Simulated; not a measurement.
**AlBHN: density, localisation and related maps**

Input

```
crystal:
  periodic: [false, false, false]
  atoms:
    - {symbol: Al, position_ang: [0.000000, 0.000000, -2.520406]}
    - {symbol: B, position_ang: [0.000000, 0.000000, -0.321498]}
    - {symbol: "N", position_ang: [0.000000, 0.000000, 0.924275]}
    - {symbol: H, position_ang: [0.000000, 0.000000, 1.917628]}
basis:
  gaussian:
    orbitals: def2-TZVPD
magnetization:
  spin_polarized: false
  initial_magnetization: 0
hamiltonian:
  xc: pbe0
output: {forces: true, orbitals: {seedname: orbitals}}
```

Command:

```sh
dft run input.yaml --threads 1 --pin off --max-ram 2610MiB --events-out events.jsonl --progress --plain --runs-dir runs
```

Geometry: PBE0-D4/def2-TZVP.

Theory: isolated molecule in a Gaussian basis; Kohn-Sham density functional theory, functional PBE0.

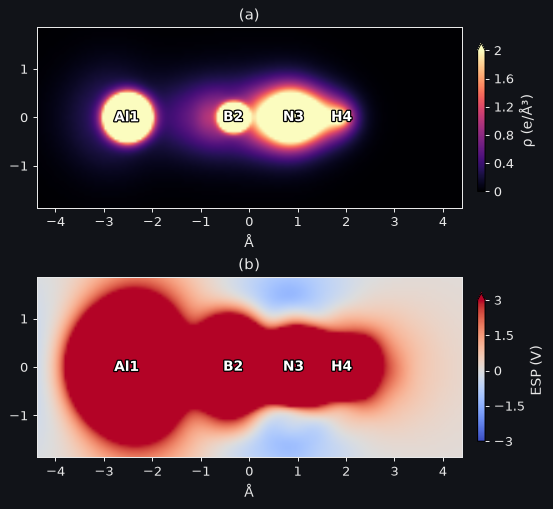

Figure 1. (a) total electron density; (b) molecular electrostatic potential on a plane that holds the molecular axis.

> Interpret the plot.

- The plane passes through Al, B, N and H nuclei.
- B–N (1.25 Å): ρ at the midpoint is about 2.5 e/Å³.
- Al–B (2.20 Å): ρ at the midpoint is about 0.52 e/Å³.
- N–H (0.99 Å): ρ at the midpoint is about 3 e/Å³.
- In this plane, outside the dense part of the molecule, the potential is most negative (−1.3 V) near N3.

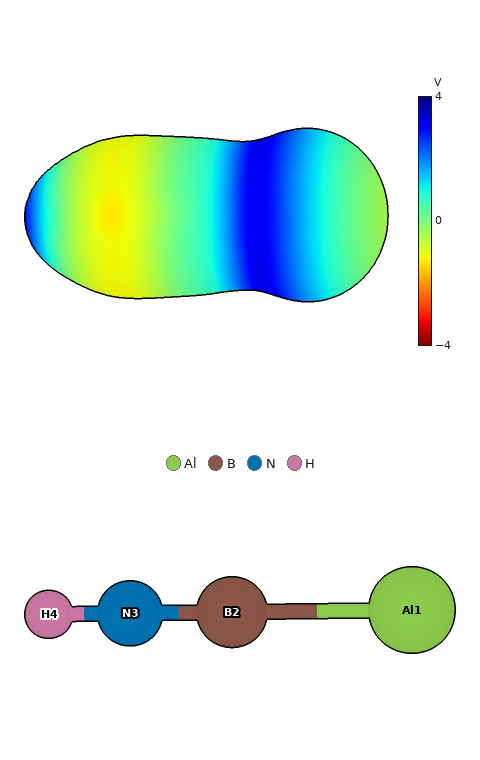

Figure 2. The molecular electrostatic potential painted on the density surface at 0.004 e/bohr³, seen across its widest extent; the colour scale runs from red (negative) to blue (positive). The bare structure is drawn below in the same view.

> Where is the surface potential most negative and most positive?

The most negative region (about −1.3 V) lies over N3, the most positive (about +3.2 V) over Al1. N3 is a likely acceptor of a hydrogen bond.

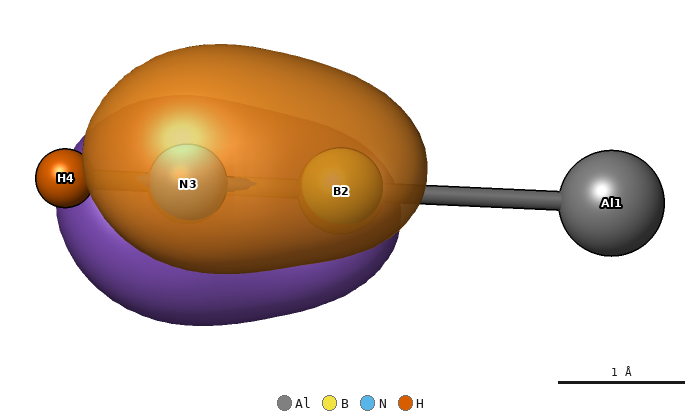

Figure 3. The HOMO−1 at ±0.15 Å⁻³ᐟ² (orange and purple are the two phases), seen from one side.

> Where does this orbital lie, and at what energy?

By Hirshfeld shares it lies mainly on N3 (about 65 %) and B2 (about 30 %); π-bonding across N3–B2. It is one of a degenerate set, so its orientation is arbitrary. Its energy is −8.20 eV.

Time and hardware: the run behind this (4 atoms in its input) needed 1.9 s (wall time) on one thread of Intel Xeon Platinum 8488C (Sapphire Rapids). The host was shared, and the program was a development build.
